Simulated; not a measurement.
# 1 ML Co on Re(0001), fcc site, 1 substrate layers: which magnetic order is lowest, part 2 of 2

Does 1 ML Co on Re(0001), fcc site, 1 substrate layers prefer parallel or opposed moments?

Plane-wave spin-polarised DFT; first run at PBE; each input names its own settings.

So far: Set-up; A first, coarse relaxation; Relaxing the structure.

### 4. Start 1: ferro +

Level of this step: PBE; plane-wave spin-polarised DFT, collinear, PAW, self-consistent single point; PAW set soft_1.

A self-consistent run from these starting moments shows which magnetic state they lead to.

All moments start parallel, the simplest order.

input.yaml reads:

```yaml
crystal:
  lattice:
    - [2.76080004, 0.0, 0.0]
    - [-1.38040002, 2.39092297, 0.0]
    - [0.0, 0.0, 16.092446]
  atoms:
    - { symbol: Re, position: [0.0, 0.0, 0.44161589] }
    - { symbol: Co, position: [0.66666667, 0.33333333, 0.55838411], spin: 2.0 }
magnetization:
  spin_polarized: true
kpoints:
  mp_grid: { grid: [14, 14, 1] }
hamiltonian:
  xc: pbe
  pseudopotentials: { kind: paw, paw: { folder: soft_1 } }
scf:
  occupations: { method: fermi_dirac, width: 0.15 }
  lower_state_search: "off"
checkpoint:
  write: ground.run
  compress: false
  write_wavefunctions: false
  write_every: 100000
```

Started as:

```sh
$ dft run input.yaml --threads 4 --pin off --max-ram 8192MiB --backend cpu --events-out ev --progress --plain --runs-dir out
```

Numbers of over 12 decimals in the logs are rounded to 6 here.

The log of the run:

```text
[...]
Crystal: 2 atoms, lattice volume = 106.224 Å³
Basis set: ecut = 420 eV, 2087 PW (Γ)
Bands: 22, of which v1, the nominal top of the filled ones, is band 16 counted from 1 (15 counted from 0)
Symmetry: 6 space group operations
[...]
k-points: 24 of 196 (time reversal used)
[...]
Starting moments: Σ|m| = 2 μB on 1 of 2 sites
[...]
SCF iter   1: F=—  HF=-15994.855454 eV  |F-HF|=—  |Δ(HF+E_count)|=         —  Δρ=9.96e-2 (↑2.34e-2 ↓9.96e-2)  dr2=2.46e1  dr2_m=1.91e0  M=0.869 μB ∫|m|=0.945 μB  β_m=0.30  ethr=3.10e-3  ⟨swp⟩=7.9  Hψ=6066  notcnv=0
[...]
SCF iter  16: F=-15993.273437 eV  HF=-15993.273437 eV  |F-HF|=1.38e-9  |Δ(HF+E_count)|=   2.34e-7  Δρ=2.50e-6 (↑2.40e-6 ↓2.50e-6)  dr2=1.07e-8  dr2_m=3.27e-9  M=1.001 μB ∫|m|=1.260 μB  ethr=3.13e-10  ⟨swp⟩=2.8  Hψ=2263  notcnv=0
SCF 1 converged in 16 iterations: F = -15993.273437 eV  dr2 = 1.07e-8
[...]
SCF converged after 16 iterations
Magnetization: 1.0013 μB (16.5006 up, 15.4994 down)
Absolute magnetization: 1.2635 μB (∫|ρ↑−ρ↓|, with the PAW one-centre terms)
[...]
Per-site moments (μB) at R_I (Å): [(-0.035098, 1.016429), (1.080128, 1.016429)]
Free energy (F): -15993.273437 eV
[...]
Internal energy: -15993.085288 eV  (E = F + TS)
E sigma→0 (E₀):  -15993.179363 eV
Entropy (-TS):   -0.188149 eV (-94.075 meV/atom)
Fermi energy:    1.735832 eV
[...]
```

Run time: 4.7 s. Hardware: 4 threads of Arm Neoverse V1, shared host; peak memory 0.44 GiB.

Site moment by atom:

| atom | site moment (μB) |
| --- | --- |
| Re1 | -0.04 |
| Co2 | 1.08 |

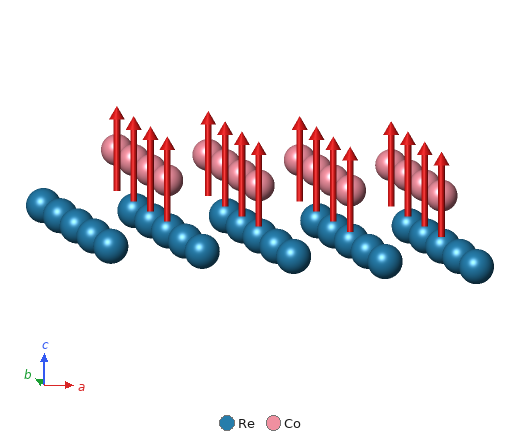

Site moment as arrows, the longest 1.08 μB. Up and down stand for the sign. Arrows give size and sign along the axis of quantisation, drawn up and down the page. 4×4×1 cells are drawn. Some periodic images of atoms are drawn too.

The run ends ferromagnetic, with moments up to 1.08 μB.

### 5. Start 2: antiferro q=(0,1/2,0) +−

Wavevectors q are in fractions of the reciprocal vectors of the first cell as typed.

Now an order with opposed moments, at the same cutoff and smearing.

This order needs a doubled cell of 4 atoms.

input.yaml, the sections that differ from step 4:

```yaml
crystal:
  lattice:
    - [2.76080004, 0.0, 0.0]
    - [-2.76080004, 4.78184594, 0.0]
    - [0.0, 0.0, 16.092446]
  atoms:
    - { symbol: Re, position: [0.0, 0.0, 0.44161589] }
    - { symbol: Re, position: [0.0, 0.5, 0.44161589] }
    - { symbol: Co, position: [0.66666667, 0.166666665, 0.55838411], spin: 2.0 }
    - { symbol: Co, position: [0.66666667, 0.666666665, 0.55838411], spin: -2.0 }
kpoints:
  mp_grid: { grid: [14, 7, 1] }
# magnetization, hamiltonian, scf, checkpoint: as in step 4
```

The log of the run:

```text
[...]
Crystal: 4 atoms, lattice volume = 212.448 Å³
Basis set: ecut = 420 eV, 4155 PW (Γ)
Bands: 42, of which v1, the nominal top of the filled ones, is band 32 counted from 1 (31 counted from 0)
Symmetry: 2 space group operations
[...]
k-points: 32 of 98 (time reversal used)
[...]
Starting moments: Σ|m| = 4 μB on 2 of 4 sites
Starting magnetic order: antiferromagnet; a translation exchanges its spin sublattices: spin-degenerate at every k-point
[...]
SCF iter   1: F=—  HF=-31989.721073 eV  |F-HF|=—  |Δ(HF+E_count)|=         —  Δρ=7.42e-2 (↑7.42e-2 ↓7.42e-2)  dr2=5.03e1  dr2_m=4.13e0  M=0.000 μB ∫|m|=1.803 μB  β_m=0.30  ethr=3.10e-3  ⟨swp⟩=9.5  Hψ=7100  notcnv=0
[...]
SCF iter  18: F=-31986.510671 eV  HF=-31986.510671 eV  |F-HF|=1.65e-8  |Δ(HF+E_count)|=   1.79e-7  Δρ=1.22e-6 (↑1.22e-6 ↓1.22e-6)  dr2=7.37e-9  dr2_m=1.66e-9  M=0.000 μB ∫|m|=2.123 μB  ethr=8.35e-11  ⟨swp⟩=1.0  Hψ=3791  notcnv=0
SCF 1 converged in 18 iterations: F = -31986.510671 eV  dr2 = 7.37e-9
[...]
SCF converged after 18 iterations
Magnetization: 0.0000 μB (32.0000 up, 32.0000 down)
Absolute magnetization: 2.1296 μB (∫|ρ↑−ρ↓|, with the PAW one-centre terms)
[...]
Per-site moments (μB) at R_I (Å): [(0.033612, 1.016429), (-0.033612, 1.016429), (0.902285, 1.016429), (-0.902285, 1.016429)]
Free energy (F): -31986.510671 eV
[...]
Internal energy: -31986.099659 eV  (E = F + TS)
E sigma→0 (E₀):  -31986.305165 eV
Entropy (-TS):   -0.411012 eV (-102.753 meV/atom)
Fermi energy:    1.739619 eV
[...]
```

The job ended after 11 s (4 threads; peak memory 0.69 GiB).

Site moment by atom:

| atom | site moment (μB) |
| --- | --- |
| Re1 | 0.034 |
| Re2 | -0.034 |
| Co3 | 0.902 |
| Co4 | -0.902 |

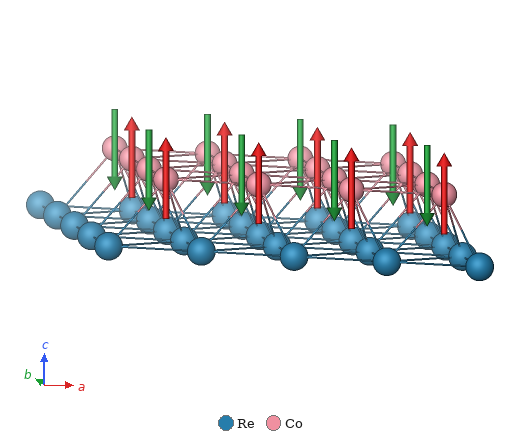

Site moment as arrows, the longest 0.902 μB. Up and down stand for the sign. Arrows give size and sign along the axis of quantisation, drawn up and down the page. The two directions have two colours. 4×2×1 cells are drawn. Some periodic images of atoms are drawn too.

The run ends antiferromagnetic, with moments up to 0.902 μB, 9.05 meV an atom above the first run in free energy.

### 6. Energies of the orders

Lowest of the starts tried; no proof of the ground state. Ranking, by row:

| typed order | final state | order kept | energy over the lowest (meV an atom) | energy (meV a magnetic atom) | largest moment (μB) | net moment (μB a cell) | atoms |
| --- | --- | --- | --- | --- | --- | --- | --- |
| ferro + | ferromagnetic | yes | 0 | 0 | 1.08 | 1.001 | 2 |
| antiferro q=(0,1/2,0) +- | antiferromagnetic | yes | 9.051 | 18.1 | 0.902 | 0 | 4 |

### 7. What came out

| Property | Result |
| --- | --- |
| lowest state found | ferromagnetic (typed ferro +) |
| largest site moment in that state | 1.08 μB |
| net moment a cell in that state | 1 μB |
| next state | antiferromagnetic, 18.1 meV a magnetic atom higher |

**Reading.** Of the runs that finished, the ferromagnetic state from the start «ferro +» lies lowest, with moments up to 1.08 μB, 18 meV a magnetic atom below the next, an antiferromagnetic state. These are free energies at a smearing of 0.15 eV; extrapolated to zero width the step to the next state is 26.8 meV a magnetic atom.

Caveats: Only free energies at a smearing of 0.15 eV are compared; with states at the Fermi level the differences shift at zero width. Only 2 distinct collinear end states were compared; further patterns, canted and longer-period orders are not in the ranking. The program's own search for lower states was off in the run that this rests on.

[Logs and program files are shortened in this print: banners, set-up blocks, solver, clock and traceback lines can be left out without a mark of their own.]

[Logs are printed without paths, hosts, clocks, repeated set-up lines and the standing remarks that a program may print on its own settings, such as how far it seeks lower states.]

[Hosts, paths, dates, database ids (printed as entryN), source tags and the programs' standing remarks are cut or masked in the printed files.]

[Where a cell is said to come from a database of computed structures, the database is the Materials Project.]
